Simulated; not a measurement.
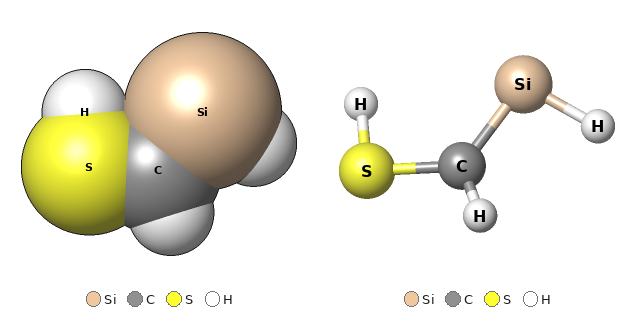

The same structure drawn twice, from different directions.

Charge 0, doublet. The computed structure is the end point of a PBE0-D4/def2-TZVP optimisation. No frequency run is at hand to confirm it as a minimum.

> Count the atoms of each element.

CH₃SSi, 6 atoms: 1 carbon, 3 hydrogen, 1 sulfur and 1 silicon.

> How many bonds of each kind are drawn?

1 C–Si, 1 C–S, 1 Si–H, 1 C–H, 1 S–H. Sticks follow a distance rule.

Run time: the PBE0-D4/def2-TZVP run behind this (6 atoms in its input) needed 30 s on 2 threads of Intel Xeon Platinum 8488C. The host was shared with other jobs. The program was a development build.
